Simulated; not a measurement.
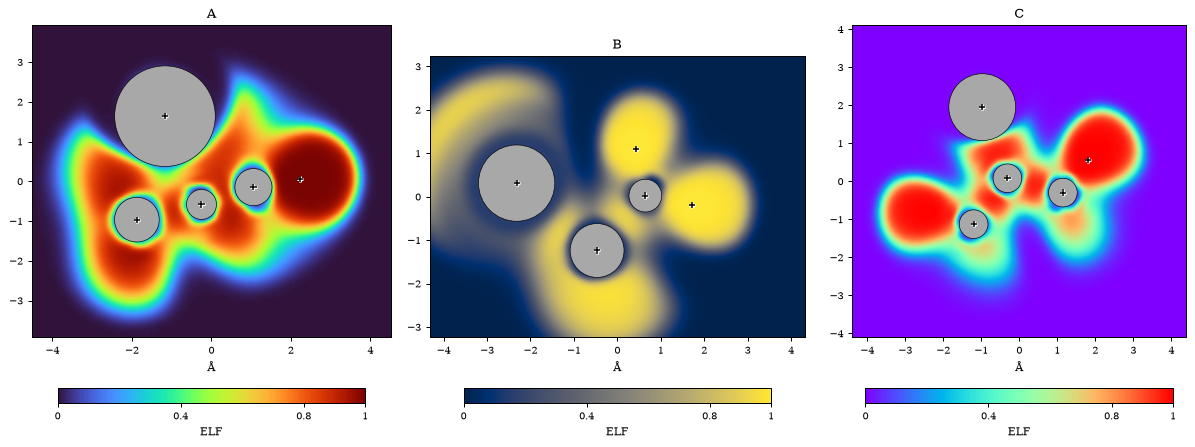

The ELF of 3 systems, each on a plane through atoms (crosses mark nuclei in the plane; grey discs cover the cores).

All numbers below come from isolated molecule in a Gaussian basis; Kohn-Sham density functional theory, functional PBE0.

System 1: CHBNaS (doublet), the molecular plane. Geometry: BLYP-D3(BJ)/def2-SVP.

```xyz
5

C    -1.6345   -1.6622   -2.3461
B    -2.8541   -1.4237   -1.7508
Na   -1.0889    0.6686   -2.5559
S    -0.1374   -1.8015   -3.0731
H    -3.9256   -1.4001   -1.2322
```

System 2: C3H6ClLi, the plane of atoms C1, C2 and Li5. Geometry: B3LYP/6-31G*.

```tsv
atom	x (Å)	y (Å)	z (Å)
C	-1.1545	0.4426	-0.4181
C	0.3090	0.5782	-0.7530
C	0.5250	0.8004	-2.2282
Cl	0.8273	2.5878	0.1252
Li	1.7543	0.6572	0.6037
H	-1.8167	1.1484	-0.9436
H	-1.3565	0.5017	0.6559
H	-1.4391	-0.5723	-0.7438
H	-0.1866	1.4957	-2.7004
H	0.3761	-0.1855	-2.7003
H	1.5437	1.1195	-2.4697
```

System 3: CH2PZn (SMILES C=[P][Zn]) (doublet), the molecular plane. Geometry: B3LYP/6-31G*.

```
atom    x (Å)    y (Å)    z (Å)
   C  -0.5998  -0.5571   0.6307
   P   1.0358  -0.6099   0.2411
  Zn   0.8693   1.4603  -0.9928
   H  -1.3163   0.2124   0.3410
   H  -1.0413  -1.3516   1.2347
```

> Match each panel to its system.

Panel A is system 1, CHBNaS: the plane holds C, B, Na, S and H. C–B (1.38 Å): the ELF peaks at about 0.90 between the atoms; localised, covalent bonding. Panel B is system 3, CH2PZn: the plane holds C, P, Zn and H. C–P (1.68 Å): the ELF peaks at about 0.90 between the atoms (localised, covalent bonding). Panel C is system 2, C3H6ClLi: the plane holds C, Li and H. C–C (1.51 Å): the ELF peaks at about 0.95 between the atoms, as expected for localised, covalent bonding.

Time and hardware: 3 timed runs behind this (inputs of 5 to 11 atoms) needed 12 to 20 s of wall time each, on one thread of Arm Neoverse V1 or Arm Neoverse V2. Launch command: `dft run input.yaml --threads 1 --pin off --max-ram 2610MiB --events-out events.jsonl --progress --plain --runs-dir runs`. The hosts were shared, and the program was a development build.
